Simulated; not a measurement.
# Glassy Ga₂O₃: density of states

Glassy Ga₂O₃. The cell has 175 atoms. It was melted and quenched with a classical force field, with Fe in place of Ga, then relaxed with the functional used here. Computed with revPBE (a plane-wave cutoff of 420 eV and the Γ point alone). The curves show what each element contributes.

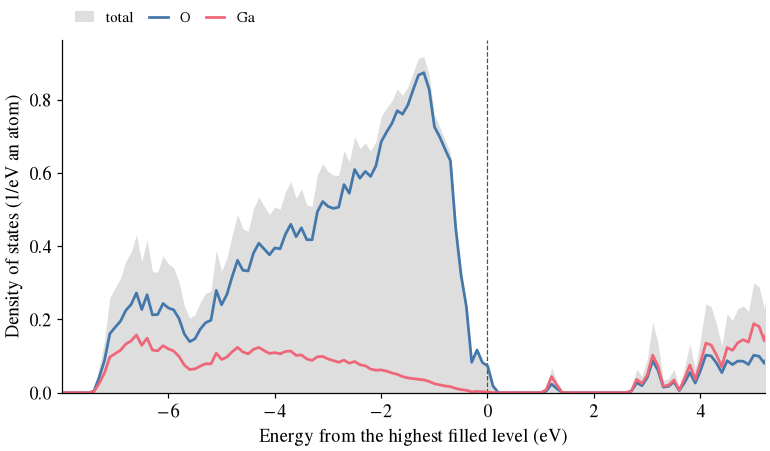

The gap between the highest filled and the lowest empty level is 1.2 eV. Only the Γ point was run; other k-points may narrow this a little. The uppermost 1.5 eV of filled states are almost all O p. The lone peak at 1.2 eV is a single level: the Γ point catches only the bottom of that band, and more k-points would fill the empty stretch above it. revPBE as a rule gives too small a gap. Another cell of the same composition would give somewhat different levels, above all at the edges of the gap, where single levels can stand apart from the rest.

The run (SCF and DOS, revPBE, Ga2O3, 175 atoms, k-mesh 1×1×1, cutoff 420 eV) took 2.8 min on 4 threads of Arm Neoverse V1, shared host.
